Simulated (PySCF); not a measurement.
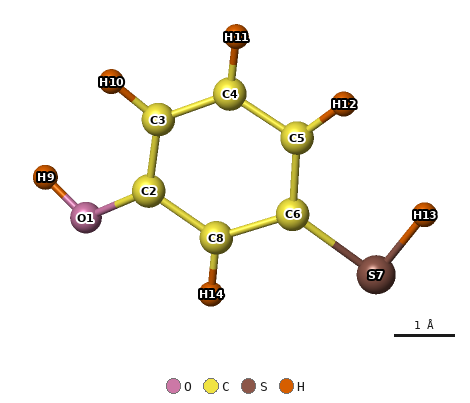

The structure (ball-and-stick view, seen at a tilt; atoms are numbered from 1 in the order of the input). Bond lengths as drawn: C–C 1.34 to 1.42 Å, C–H 1.04 to 1.08 Å, C–O 1.41 Å, C–S 1.78 Å, H–O 0.97 Å and H–S 1.41 Å.

**NMR shielding calculation, with input and output: C6H6OS**

The run: NMR shielding calculation of C6H6OS, SMILES Oc1cccc(S)c1. Method and program: GIAO PBE/pcSseg-1 NMR shielding, non-relativistic, gas phase (PySCF 2.14.0).

The geometry comes from this level: GFN2-xTB, MD frame at 6600 fs, 500 K. Figures and captions count atoms from 1; the log counts them from 0 in places.

## Log
```
coarse grid: 12952 points
cycle   1  E = -704.8118576948  dE =  1.319e+00  |g| = 7.901e-01  |ddm| = 3.980e+00
cycle   2  E = -704.5683343692  dE =  2.435e-01  |g| = 1.325e+00  |ddm| = 2.166e+00
cycle   3  E = -704.9398822426  dE = -3.715e-01  |g| = 2.008e-01  |ddm| = 1.544e+00
cycle   4  E = -704.9480480160  dE = -8.166e-03  |g| = 8.166e-02  |ddm| = 2.827e-01
cycle   5  E = -704.9494158709  dE = -1.368e-03  |g| = 3.844e-02  |ddm| = 1.219e-01
cycle   6  E = -704.9497787101  dE = -3.628e-04  |g| = 1.122e-02  |ddm| = 4.877e-02
cycle   7  E = -704.9498077758  dE = -2.907e-05  |g| = 5.237e-03  |ddm| = 1.960e-02
cycle   8  E = -704.9498150398  dE = -7.264e-06  |g| = 7.699e-04  |ddm| = 6.215e-03
final grid: 122440 points
cycle   9  E = -705.0313699695  dE = -6.716e-06  |g| = 1.785e-02  |ddm| = 5.663e-02
cycle  10  E = -705.0311091790  dE =  2.608e-04  |g| = 3.827e-02  |ddm| = 5.569e-02
cycle  11  E = -705.0314393657  dE = -3.302e-04  |g| = 3.837e-03  |ddm| = 4.094e-02
cycle  12  E = -705.0314425176  dE = -3.152e-06  |g| = 1.027e-03  |ddm| = 4.836e-03
cycle  13  E = -705.0314427680  dE = -2.504e-07  |g| = 5.104e-04  |ddm| = 1.760e-03
cycle  14  E = -705.0314428403  dE = -7.230e-08  |g| = 1.043e-04  |ddm| = 6.034e-04
cycle  15  E = -705.0314428429  dE = -2.588e-09  |g| = 3.207e-05  |ddm| = 1.505e-04
cycle  16  E = -705.0314428431  dE = -1.723e-10  |g| = 1.668e-05  |ddm| = 4.334e-05
```

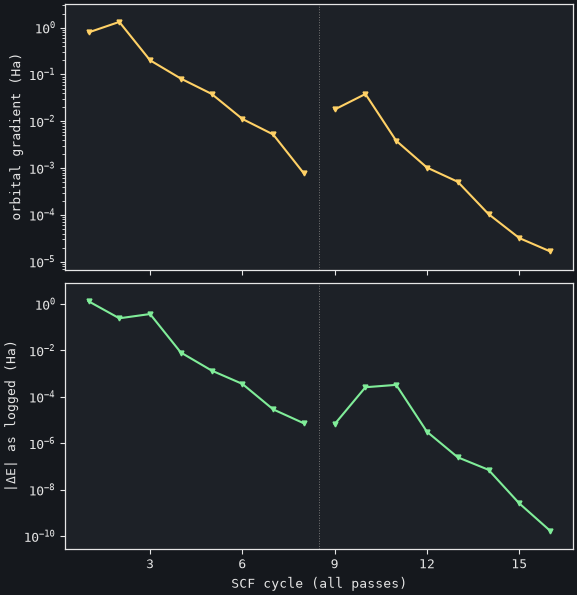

Convergence of the self-consistent field: orbital gradient and size of the energy change against the SCF cycle. The dotted line marks the change from a coarse to the final integration grid. The first 8 cycles use a coarse grid, the final grid takes over at cycle 9, and the field converges after 16 cycles in all.

```
converged SCF energy = -705.0314428431

GIAO shielding tensors (ppm)
atom      isotropic    diamagn.    paramagn.     s11        s22        s33       span
  0 O      189.496     391.222    -201.726    134.236    180.071    254.183    119.947
  1 C       21.568     235.643    -214.075    -57.036     15.696    106.043    163.079
  2 C       84.638     258.459    -173.821     11.319     68.701    173.893    162.574
  3 C       52.248     258.834    -206.586    -57.199     54.269    159.674    216.873
  4 C       57.315     255.276    -197.961    -41.239     64.505    148.680    189.919
  5 C       34.207     264.450    -230.243    -46.139     11.439    137.322    183.461
  6 S      424.355    1047.532    -623.177    182.166    390.959    699.938    517.772
  7 C       59.023     247.413    -188.390    -26.065     47.207    155.928    181.993
  8 H       27.432      35.708      -8.277     20.637     25.404     36.254     15.617
  9 H       26.396      39.210     -12.815     22.535     27.820     28.833      6.298
 10 H       24.921      34.095      -9.174     20.816     25.499     28.449      7.633
 11 H       24.510      31.760      -7.250     20.899     24.012     28.620      7.720
 12 H       26.636      22.176       4.460     19.258     27.452     33.197     13.939
 13 H       25.257      29.855      -4.598     21.367     23.205     31.200      9.832
```

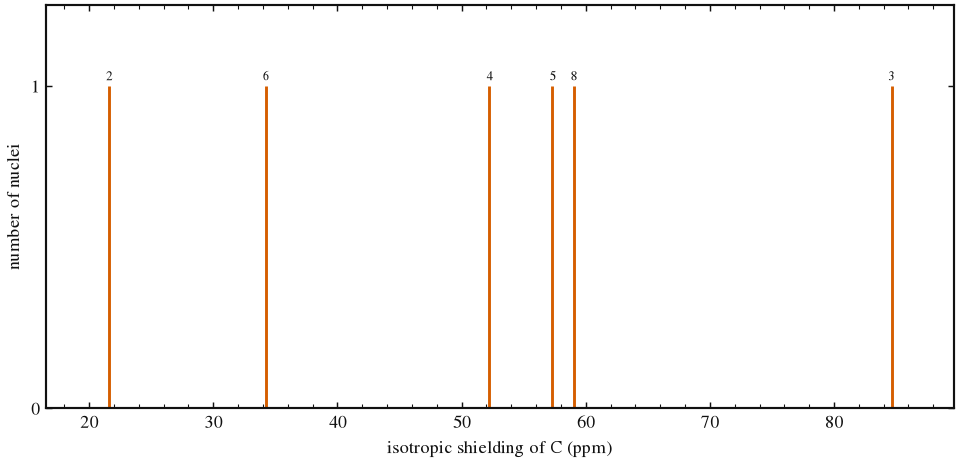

Isotropic shieldings of the carbon nuclei in this fixed geometry, labelled by atom number; shielding grows to the right, so chemical shift grows to the left. The least shielded is C2 (21.6 ppm), the most shielded C3 (84.6 ppm).

This output came from the following input.

## Input file
```
{"job": {"kind": "nmr", "xc": "PBE", "basis": "pcSseg-1", "pop": false}, "charge": 0, "multiplicity": 1}
O      3.677668    -0.797395     1.672904
C      3.966137    -1.374587     0.416276
C      3.293286    -2.330975    -0.243419
C      3.875220    -3.070169    -1.191347
C      5.100866    -2.856329    -1.719571
C      5.892295    -1.870652    -1.071939
S      7.636460    -1.646189    -1.328236
C      5.257657    -1.151444    -0.025020
H      2.866308    -1.157126     2.065887
H      2.272261    -2.510899    -0.121294
H      3.310600    -3.823665    -1.727644
H      5.259716    -3.536027    -2.540854
H      7.578926    -2.697927    -2.261115
H      5.811690    -0.408570     0.462947
```

The first line tells a small driver script what to run in PySCF; the rest is the geometry in Å.

Command:
```bash
OMP_NUM_THREADS=1 python <driver script> task.json out
```

## Results in brief

| quantity | value |
| --- | --- |
| outcome | converged |
| total energy | −705.031443 hartree |
| HOMO | −5.31 eV |
| LUMO | −1.18 eV |
| dipole moment | 2.37 D |
| isotropic shielding, O | 189.5 ppm |
| isotropic shielding, C | 21.6 to 84.6 ppm |
| isotropic shielding, S | 424.4 ppm |
| isotropic shielding, H | 24.5 to 27.4 ppm |
| hardware | 1 CPU thread, shared host |
| wall time | 34 s |
| peak memory | 0.68 GiB |

Hardware used: one thread of Intel Xeon at 2.8 GHz. The machine was shared with other jobs.
